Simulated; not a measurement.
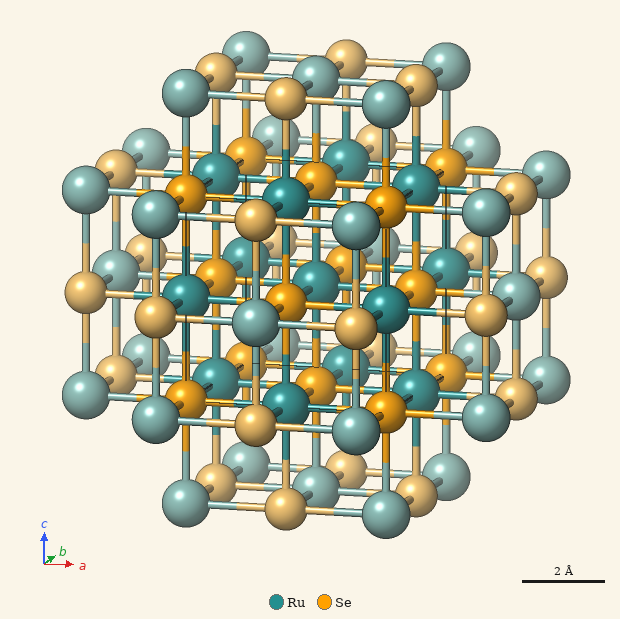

This ball-and-stick model is shown slightly off an axis. The wireframe shows the conventional unit cell. Neighbours across the faces are drawn wherever a bond reaches them, in fainter colours.

RuSe, rock salt (NaCl type), space group Fm-3m (No. 225), a = 5.141 Å, b = 5.141 Å, c = 5.141 Å, α = 90.00°, β = 90.00°, γ = 90.00°. Origin of the cell: a structure type filled with these elements by a generator (whether the compound takes this form wasn't checked). Earlier steps of the study, as a rule a relaxation of our own, may have changed the cell and positions, so they can lie some per cent off the listed ones. It went into a calculation with the program.

This one geometry was computed with an electronic-structure code (DFT, plane waves, PAW) at five levels of theory: r2SCAN, PBE, PBE with spin-orbit coupling, LDA and PBEsol.

### Which level gives the highest pressure at this volume, and what does that say about its equilibrium volume?

Highest: PBE (0.1 GPa) and PBE with spin-orbit coupling (0.6 GPa), which points to the largest equilibrium volume. Lowest, with the smallest volume: LDA (-9.7 GPa). Levels within 0.5 GPa of each other can't be told apart.

### How does the band gap change with the level of theory?

All levels give a metal.

### Collect the results in a table.

| level | cutoff (eV) | k-mesh of the run's cell | gap (eV) | pressure (GPa) |
| --- | --- | --- | --- | --- |
| r2SCAN | 500 | 12×12×12 | metal | -1.3 |
| PBE | 420 | 12×12×12 | metal | 0.1 |
| PBE with spin-orbit coupling | 420 | 12×12×12 | metal | 0.6 |
| LDA | 420 | 12×12×12 | metal | -9.7 |
| PBEsol | 420 | 12×12×12 | metal | -6.5 |

Gaps are taken on the k-mesh, the band path or extra points of each run.

Wall times with 2 atoms in the input: PBE single point, 1.1 s; LDA single point, 1.3 s; PBEsol single point, 1.4 s; r2SCAN single point, 4.3 s; PBE single point with spin-orbit coupling, 10 s. They ran on 2 threads of Arm Neoverse V2. Launch command: `dft run input.yaml --threads 2 --pin off --max-ram 2662MiB --backend cpu --events-out ev --progress --plain --runs-dir out`. This isn't a like-for-like benchmark. The hosts were shared, so the times are rough. The program was a development build.
